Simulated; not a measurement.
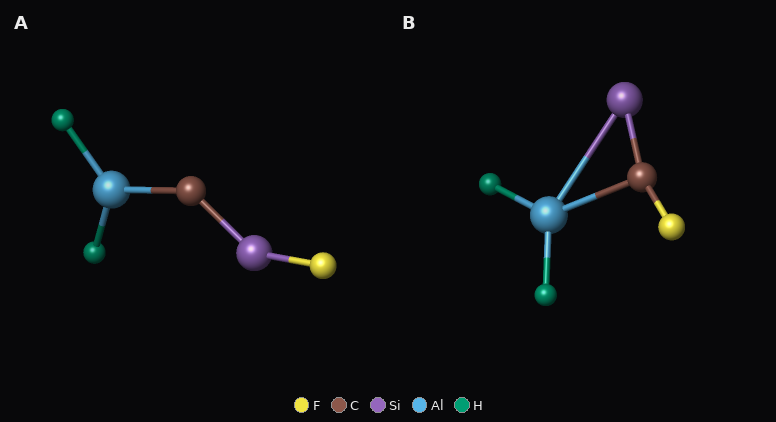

2 stationary structures of one formula. Geometries: PBE0-D4/def2-TZVP. Electronic energies: ωB97M-V/def2-TZVPP, without zero-point energy. No frequency run is at hand to confirm each as a minimum.

Rank them by energy, lowest first.

Answer. A is lowest; B lies 20.0 kJ/mol above it (Cs).

Cost: of two timed runs behind this (wB97M-V/def2-TZVPP), the shorter took 9 s of wall time and the longer 9.5 s, on 2 threads of Arm Neoverse V1. Shared hosts; development build.
